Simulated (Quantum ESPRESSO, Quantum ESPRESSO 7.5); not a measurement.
**2H-TaSe2, 1 layer: vacuum convergence**

Wanted: the cheapest sound input for 2H-TaSe2, 1 layer, from a series that sets result against time.

Method: plane-wave DFT, PBE, SG15 norm-conserving pseudopotentials, in Quantum ESPRESSO 7.5.

### 1. Set-up

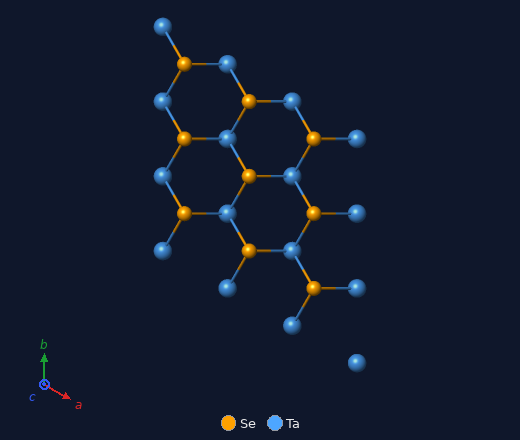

Start, viewed from above; selenium orange, tantalum blue. 3×3×1 cells are drawn. Bonds to atoms that aren't drawn are left out. Some periodic images of atoms are drawn too.

The cell holds 3 atoms: 2 Se and 1 Ta. Its edges and angles: a = 3.470 Å, b = 3.470 Å, c = 27.768 Å, α = 90.0°, β = 90.0°, γ = 120.0°. It derives from TaSe2. Vacuum lies along c.

### 2. Ground state: 24 Å of vacuum

The first run is the reference of the series.

Input file c0.in:

```
&control
  prefix = 'c0'
  outdir = './out'
  pseudo_dir = './pseudo'
  calculation = 'scf'
  tprnfor = .true.
/
&system
  ibrav = 0
  nat = 3
  ntyp = 2
  ecutwfc = 60
  ecutrho = 240
  occupations = 'smearing'
  smearing = 'fd'
  degauss = 0.004
  nspin = 2
  starting_magnetization(2) = 0.17
/
&electrons
  conv_thr = 1e-07
  mixing_beta = 0.4
  electron_maxstep = 120
  mixing_mode = 'local-TF'
/
ATOMIC_SPECIES
  Se  78.9710  Se_ONCV_PBE-1.2.upf
  Ta  180.9479  Ta_ONCV_PBE-1.2.upf
CELL_PARAMETERS angstrom
  3.47000000000000 0.00000000000000 0.00000000000000
  -1.73500000000000 3.00510815113200 0.00000000000000
  0.00000000000000 0.00000000000000 27.76768717738969
ATOMIC_POSITIONS crystal
  Se  0.333333333333 0.666666666667 0.432156986044
  Ta  0.000000000000 0.000000000000 0.500000000000
  Se  0.333333333333 0.666666666667 0.567843013956
K_POINTS automatic
  12 12 1 0 0 0
```

Run with:

```console
> OMP_NUM_THREADS=1 mpirun -n 4 pw.x -nk 4 -in c0.in > c0.out
```

The program printed:

```text
Program PWSCF v.7.5 starts
[citation notice left out]

     Parallel version (MPI & OpenMP), running on       4 processor cores
     Number of MPI processes:                 4
     Threads/MPI process:                     1

     MPI processes distributed on     1 nodes
[...]
Current dimensions of program PWSCF are:
     Max number of different atomic species (ntypx) = 10
     Max number of k-points (npk) =  40000
     Max angular momentum in pseudopotentials (lmaxx) =  4
     Message from routine setup:
     using ibrav=0 with symmetry is DISCOURAGED, use correct ibrav instead

     K-points division:     npool     =       4
     Subspace diagonalization in iterative solution of the eigenvalue problem:
     a serial algorithm will be used

     G-vector sticks info
     --------------------
     sticks:   dense  smooth     PW     G-vecs:    dense   smooth      PW
     Sum         721     721    211               122527   122527   19467

     Using Slab Decomposition

     bravais-lattice index     =            0
     lattice parameter (alat)  =       6.5573  a.u.
     unit-cell volume          =    1954.0060 (a.u.)^3
     number of atoms/cell      =            3
     number of atomic types    =            2
     number of electrons       =        39.00
     number of Kohn-Sham states=           24
     kinetic-energy cutoff     =      60.0000  Ry
     charge density cutoff     =     240.0000  Ry
     scf convergence threshold =      1.0E-07
     mixing beta               =       0.4000
     number of iterations used =            8  local-TF  mixing
     Exchange-correlation= PBE
                           (   1   4   3   4   0   0   0)

     celldm(1)=   6.557350  celldm(2)=   0.000000  celldm(3)=   0.000000
     celldm(4)=   0.000000  celldm(5)=   0.000000  celldm(6)=   0.000000

     crystal axes: (cart. coord. in units of alat)
               a(1) = (   1.000000   0.000000   0.000000 )
               a(2) = (  -0.500000   0.866025   0.000000 )
               a(3) = (   0.000000   0.000000   8.002215 )

     reciprocal axes: (cart. coord. in units 2 pi/alat)
               b(1) = (  1.000000  0.577350 -0.000000 )
               b(2) = (  0.000000  1.154701  0.000000 )
               b(3) = (  0.000000 -0.000000  0.124965 )

     PseudoPot. # 1 for Se read from file:
     ./pseudo/Se_ONCV_PBE-1.2.upf
     Pseudo is Norm-conserving, Zval =  6.0
     Generated using ONCVPSP code by D. R. Hamann
     Using radial grid of  602 points,  6 beta functions with:
                l(1) =   0
                l(2) =   0
                l(3) =   1
                l(4) =   1
                l(5) =   2
                l(6) =   2

     PseudoPot. # 2 for Ta read from file:
     ./pseudo/Ta_ONCV_PBE-1.2.upf
     Pseudo is Norm-conserving, Zval = 27.0
     Generated using ONCVPSP code by D. R. Hamann
     Using radial grid of  602 points,  8 beta functions with:
                l(1) =   0
                l(2) =   0
                l(3) =   1
                l(4) =   1
                l(5) =   2
                l(6) =   2
                l(7) =   3
                l(8) =   3

     atomic species   valence    mass     pseudopotential
     Se                6.00    78.97100     Se( 1.00)
     Ta               27.00   180.94790     Ta( 1.00)

     Starting magnetic structure
     atomic species   magnetization
     Se              0.000
     Ta              0.170

     12 Sym. Ops. (no inversion) found

   Cartesian axes

     site n.     atom                  positions (alat units)
         1        Se     tau(   1) = (  -0.0000000   0.5773503   3.4582133  )
         2        Ta     tau(   2) = (   0.0000000   0.0000000   4.0011077  )
         3        Se     tau(   3) = (  -0.0000000   0.5773503   4.5440021  )

     number of k points=    19  Fermi-Dirac smearing, width (Ry)=  0.0040
                       cart. coord. in units 2pi/alat
        k(    1) = (   0.0000000   0.0000000   0.0000000), wk =   0.0069444
        k(    2) = (   0.0000000   0.0962250   0.0000000), wk =   0.0416667
        k(    3) = (   0.0000000   0.1924501   0.0000000), wk =   0.0416667
        k(    4) = (   0.0000000   0.2886751   0.0000000), wk =   0.0416667
        k(    5) = (   0.0000000   0.3849002   0.0000000), wk =   0.0416667
        k(    6) = (   0.0000000   0.4811252   0.0000000), wk =   0.0416667
        k(    7) = (   0.0000000  -0.5773503   0.0000000), wk =   0.0208333
        k(    8) = (   0.0833333   0.1443376   0.0000000), wk =   0.0416667
        k(    9) = (   0.0833333   0.2405626   0.0000000), wk =   0.0833333
        k(   10) = (   0.0833333   0.3367877   0.0000000), wk =   0.0833333
[...]
k(   19) = (   0.3333333   0.5773503   0.0000000), wk =   0.0138889

     Dense  grid:   122527 G-vectors     FFT dimensions: (  36,  36, 270)

     Estimated max dynamical RAM per process >     266.27 MB

     Estimated total dynamical RAM >     885.58 MB
     Generating pointlists ...
     new r_m :   0.3269 (alat units)  2.1437 (a.u.) for type    1
     new r_m :   0.3269 (alat units)  2.1437 (a.u.) for type    2

     Initial potential from superposition of free atoms

     starting charge      38.8748, renormalised to      39.0000

     negative rho (up, down):  1.226E-04 1.014E-04
     Starting wfcs are random

     total cpu time spent up to now is        2.0 secs

     per-process dynamical memory:   166.9 Mb

     Self-consistent Calculation

     iteration #  1     ecut=    60.00 Ry     beta= 0.40
     Davidson diagonalization with overlap
     ethr =  1.00E-02,  avg # of iterations = 17.1

     negative rho (up, down):  2.156E-05 3.061E-05

     total cpu time spent up to now is       26.4 secs

     total energy              =    -534.56116418 Ry
     estimated scf accuracy    <       0.55551650 Ry

     total magnetization       =     0.89 Bohr mag/cell
     absolute magnetization    =     1.14 Bohr mag/cell

     iteration #  2     ecut=    60.00 Ry     beta= 0.40
[...]
negative rho (up, down):  8.754E-06 9.829E-06

[...]
total energy              =    -534.59338930 Ry
     estimated scf accuracy    <       0.19406795 Ry

     total magnetization       =     0.84 Bohr mag/cell
     absolute magnetization    =     1.03 Bohr mag/cell

     iteration #  3     ecut=    60.00 Ry     beta= 0.40
[...]
negative rho (up, down):  1.609E-08 2.156E-08

[...]
total energy              =    -534.61564690 Ry
     estimated scf accuracy    <       0.01532430 Ry

     total magnetization       =     0.70 Bohr mag/cell
     absolute magnetization    =     0.75 Bohr mag/cell

     iteration #  4     ecut=    60.00 Ry     beta= 0.40
[...]
total energy              =    -534.61762196 Ry
     estimated scf accuracy    <       0.00401973 Ry

     total magnetization       =     0.68 Bohr mag/cell
     absolute magnetization    =     0.72 Bohr mag/cell

     iteration #  5     ecut=    60.00 Ry     beta= 0.40
[...]
total energy              =    -534.61834891 Ry
     estimated scf accuracy    <       0.00096703 Ry

     total magnetization       =     0.57 Bohr mag/cell
     absolute magnetization    =     0.59 Bohr mag/cell

     iteration #  6     ecut=    60.00 Ry     beta= 0.40
[...]
total energy              =    -534.61862432 Ry
     estimated scf accuracy    <       0.00015826 Ry

     total magnetization       =     0.53 Bohr mag/cell
     absolute magnetization    =     0.54 Bohr mag/cell

     iteration #  7     ecut=    60.00 Ry     beta= 0.40
[...]
total energy              =    -534.61877807 Ry
     estimated scf accuracy    <       0.00077420 Ry

     total magnetization       =     0.45 Bohr mag/cell
     absolute magnetization    =     0.45 Bohr mag/cell

     iteration #  8     ecut=    60.00 Ry     beta= 0.40
[...]
total energy              =    -534.61874346 Ry
     estimated scf accuracy    <       0.00025908 Ry

     total magnetization       =     0.41 Bohr mag/cell
     absolute magnetization    =     0.41 Bohr mag/cell

     iteration #  9     ecut=    60.00 Ry     beta= 0.40
[...]
total energy              =    -534.61885512 Ry
     estimated scf accuracy    <       0.00002537 Ry

     total magnetization       =     0.31 Bohr mag/cell
     absolute magnetization    =     0.32 Bohr mag/cell

     iteration # 10     ecut=    60.00 Ry     beta= 0.40
[...]
total energy              =    -534.61891703 Ry
     estimated scf accuracy    <       0.00004444 Ry

     total magnetization       =     0.22 Bohr mag/cell
     absolute magnetization    =     0.23 Bohr mag/cell

     iteration # 11     ecut=    60.00 Ry     beta= 0.40
[...]
negative rho (up, down):  1.101E-05 1.155E-05

[...]
total energy              =    -534.61896577 Ry
     estimated scf accuracy    <       0.00000681 Ry

     total magnetization       =     0.15 Bohr mag/cell
     absolute magnetization    =     0.15 Bohr mag/cell

     iteration # 12     ecut=    60.00 Ry     beta= 0.40
[...]
negative rho (up, down):  5.170E-05 5.219E-05

[...]
total energy              =    -534.61899166 Ry
     estimated scf accuracy    <       0.00000400 Ry

     total magnetization       =     0.10 Bohr mag/cell
     absolute magnetization    =     0.10 Bohr mag/cell

     iteration # 13     ecut=    60.00 Ry     beta= 0.40
[...]
negative rho (up, down):  2.929E-05 2.939E-05

[...]
total energy              =    -534.61901185 Ry
     estimated scf accuracy    <       0.00000044 Ry

     total magnetization       =     0.06 Bohr mag/cell
     absolute magnetization    =     0.06 Bohr mag/cell

     iteration # 14     ecut=    60.00 Ry     beta= 0.40
[...]
negative rho (up, down):  1.151E-05 1.155E-05

[...]
total energy              =    -534.61901483 Ry
     estimated scf accuracy    <       0.00000023 Ry

     total magnetization       =     0.04 Bohr mag/cell
     absolute magnetization    =     0.04 Bohr mag/cell

     iteration # 15     ecut=    60.00 Ry     beta= 0.40
[...]
negative rho (up, down):  1.080E-05 1.081E-05

[...]
total energy              =    -534.61901563 Ry
     estimated scf accuracy    <       0.00000010 Ry

     total magnetization       =     0.03 Bohr mag/cell
     absolute magnetization    =     0.03 Bohr mag/cell

     iteration # 16     ecut=    60.00 Ry     beta= 0.40
[...]
Magnetic moment per site  (integrated on atomic sphere of radius R)
     atom   1 (R=0.327)  charge=  4.3256  magn=  0.0017
     atom   2 (R=0.327)  charge= 24.0978  magn=  0.0164
     atom   3 (R=0.327)  charge=  4.3256  magn=  0.0017

[...]
End of self-consistent calculation

 ------ SPIN UP ------------

          k = 0.0000 0.0000 0.0000 ( 15183 PWs)   bands (ev):

   -69.6392 -36.0018 -35.9838 -35.9838 -21.4015 -21.3857 -21.3060 -21.3060
   -21.3056 -21.2959 -21.2959 -14.6467 -13.9557  -6.4739  -3.1943  -2.3218
    -2.3218  -1.4426  -1.4426  -1.0944   1.4963   1.4963   1.7905   1.7905

          k = 0.0000 0.0962 0.0000 ( 15224 PWs)   bands (ev):

   -69.6388 -35.9998 -35.9952 -35.9865 -21.4009 -21.3864 -21.3062 -21.3057
   -21.3051 -21.2963 -21.2960 -14.5688 -13.9084  -6.3538  -3.2501  -2.6619
    -2.2530  -1.6533  -1.5997  -1.0973   1.1649   1.4332   1.6319   1.9288

          k = 0.0000 0.1925 0.0000 ( 15254 PWs)   bands (ev):

   -69.6375 -36.0264 -35.9944 -35.9940 -21.3992 -21.3884 -21.3067 -21.3049
   -21.3042 -21.2973 -21.2962 -14.3463 -13.7738  -6.0174  -3.4602  -3.4387
    -2.2178  -2.0754  -1.9649  -1.1854   0.7895   1.3157   1.5391   2.2280

          k = 0.0000 0.2887 0.0000 ( 15370 PWs)   bands (ev):

   -69.6358 -36.0687 -36.0043 -35.9870 -21.3969 -21.3911 -21.3073 -21.3038
   -21.3029 -21.2987 -21.2965 -14.0156 -13.5752  -5.5652  -4.3578  -3.8820
    -2.7554  -2.3699  -1.8711  -1.4495   0.7977   1.2944   1.7173   2.5109

          k = 0.0000 0.3849 0.0000 ( 15362 PWs)   bands (ev):

   -69.6341 -36.1107 -36.0145 -35.9796 -21.3946 -21.3937 -21.3079 -21.3027
   -21.3017 -21.3002 -21.2968 -13.6442 -13.3556  -5.5169  -4.7620  -4.5442
    -2.9906  -2.7089  -1.7315  -1.6918   1.1462   1.4671   2.0172   2.6970

          k = 0.0000 0.4811 0.0000 ( 15390 PWs)   bands (ev):

   -69.6328 -36.1411 -36.0220 -35.9741 -21.3957 -21.3929 -21.3083 -21.3019
   -21.3012 -21.3007 -21.2970 -13.3364 -13.1782  -6.0327  -5.0798  -4.5295
    -3.0690  -2.9286  -1.7103  -1.6781   1.6226   1.7491   2.2660   2.7893

[...]
the Fermi energy is    -1.2237 ev

!    total energy              =    -534.61901566 Ry
     estimated scf accuracy    <       0.00000002 Ry
     smearing contrib. (-TS)   =      -0.00259390 Ry
     internal energy E=F+TS    =    -534.61642176 Ry

     The total energy is F=E-TS. E is the sum of the following terms:
     one-electron contribution =   -3553.37151257 Ry
     hartree contribution      =    1780.61140729 Ry
     xc contribution           =     -48.59597579 Ry
     ewald contribution        =    1286.73965930 Ry

     total magnetization       =     0.03 Bohr mag/cell
     absolute magnetization    =     0.03 Bohr mag/cell

     convergence has been achieved in  16 iterations

     Forces acting on atoms (cartesian axes, Ry/au):

     atom    1 type  1   force =     0.00000000   -0.00000000    0.09429352
     atom    2 type  2   force =     0.00000000   -0.00000000    0.00000000
     atom    3 type  1   force =     0.00000000   -0.00000000   -0.09429352

     Total force =     0.133351     Total SCF correction =     0.000113

[...]
=------------------------------------------------------------------------------=
   JOB DONE.
=------------------------------------------------------------------------------=
```

The job ended after 2 min (4 MPI ranks of Arm Neoverse V2, shared host; peak memory 1 GiB; 7.8 min of CPU time).

Read from the output:

* free energy: -7273.8623 eV
* energy at zero smearing: -7273.8446 eV
* Fermi energy: -1.224 eV
* magnetization: 0.03 μB
* absolute magnetization: 0.03 μB
* site moments: 0.0017, 0.0164, 0.0017 μB

The program's own clock; routines nest. Time by routine:

```tsv
routine	wall time (s)	calls
PWSCF	116.9	1
electrons	114.3	1
c_bands	88.03	16
cegterg	78.19	160
h_psi	66.37	804
fftw	60.14	28258
vloc_psi	56.95	804
mix_rho	12.25	16
sum_band	10.42	16
ffts	8.16	1807
calbec	4.86	844
add_vuspsi	4.74	804
h_psi:calbec	4.53	804
v_of_rho	3.31	17
```

The run needed 16 iterations to bring the estimated error under 1e-07 Ry; the largest force on any atom, held or free, is 2.42 eV/Å, so this geometry is far from relaxed and its levels are not those of the real material. The starting moments died out.

### 3. Electrostatic potential

plot_num = 11 writes the bare and Hartree potential. It leaves out exchange and correlation, which fade slowly, so it flattens close to the surface.

Input file c0.pot.in:

```
&inputpp
  prefix = 'c0'
  outdir = './out'
  filplot = 'c0.pot.dat'
  plot_num = 11
/
```

Run with:

```console
> OMP_NUM_THREADS=1 mpirun -n 4 pp.x -in c0.pot.in > c0.pot.out
```

The program printed:

```text
[banner, memory and clock lines left out]
Program POST-PROC v.7.5 starts

          URL

     ./out/c0.save/

     IMPORTANT: XC functional enforced from input :
     Exchange-correlation= PBE
                           (   1   4   3   4   0   0   0)
     Any further DFT definition will be discarded
     Please, verify this is what you really want

     Calling punch_plot, plot_num =  11
     Writing data to file  c0.pot.dat
     Message from routine chdens:
     namelist plot not found or invalid, exiting
```

It took 0.79 s on 4 MPI ranks; peak memory 0.09 GiB.

Read from the output:

```
potential in the middle of the vacuum, over the Fermi level : 5.265 eV
```

Electrostatic potential energy of an electron; zero at the Fermi level. Potential energy, planar mean against z:

```tsv
z (Å)	potential energy, planar mean (eV)
0	5.26
2	5.26
4	5.26
6	5.26
8	5.26
10	5.15
12	-15.1
14	-16.9
16	-12.1
18	5.21
20	5.26
22	5.26
24	5.26
26	5.26
```

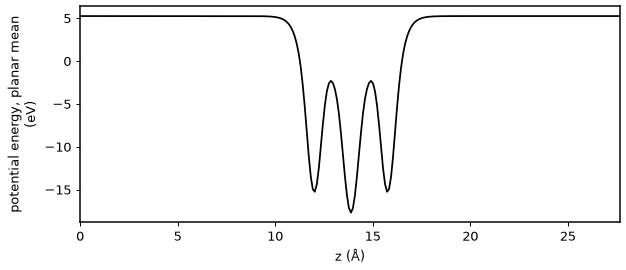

Potential energy, planar mean against z.

Inside the slab this potential holds the local part of the pseudopotentials, which can be repulsive at the nuclei; only its value in the vacuum has a meaning of its own.

[end of part 1 of 3]

[Logs are printed without paths, hosts, clocks, repeated set-up lines and the standing remarks that a program may print on its own settings, such as how far it seeks lower states.]

[Hosts, paths, dates, database ids (printed as entryN), source tags and the programs' standing remarks are cut or masked in the printed files.]

[Maps of the electrostatic potential energy from the unnamed code leave out the sawtooth potential of an applied field or a dipole correction, so their vacuum need not be flat; planar profiles and work functions include it.]
